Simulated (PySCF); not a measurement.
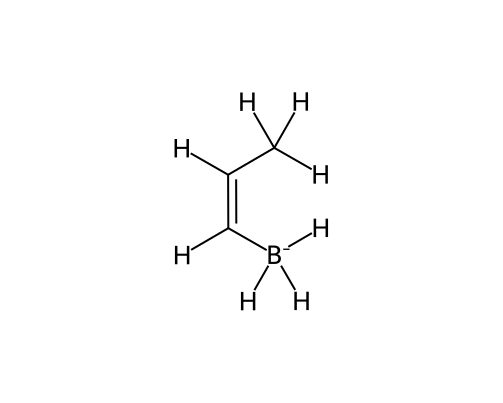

The drawing above gives the connectivity. The species has charge −1 and is a spin singlet. The computed structure is the end point of a PBE0-D3(BJ)/def2-SVP optimisation. No frequency run is at hand to confirm it as a minimum.

Describe the 3D structure.

Formula C₃H₈B⁻. As SMILES it reads `[BH3-]/C=C\C`. It has no ring. Among its groups: alkene, B–H bond. This geometry has Cs symmetry. Coordination: 1 B tetrahedral; 2 C trigonal planar; 1 C tetrahedral.

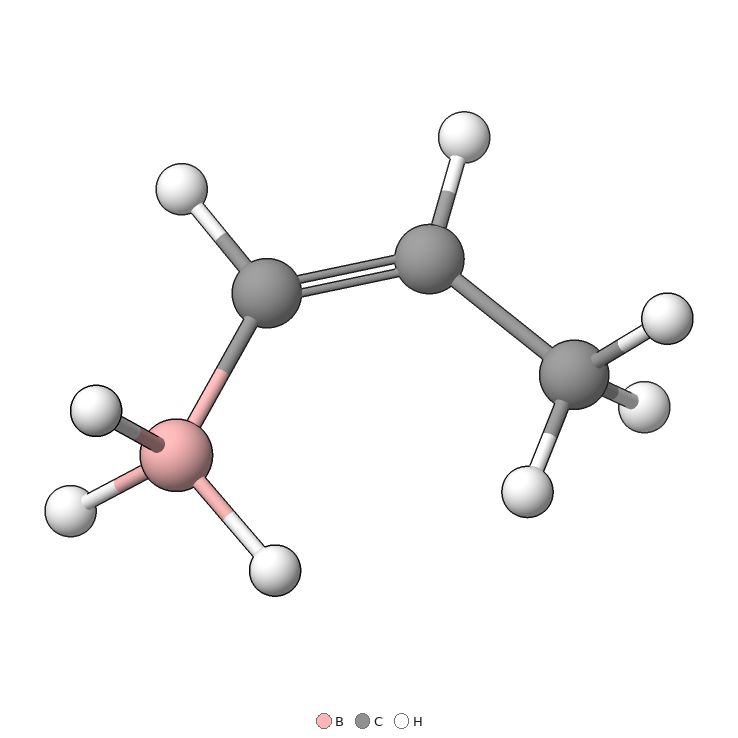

The PBE0-D3(BJ)/def2-SVP geometry optimisation behind this (12 atoms in its input) took 28 s of wall time on one thread (processor not recorded).
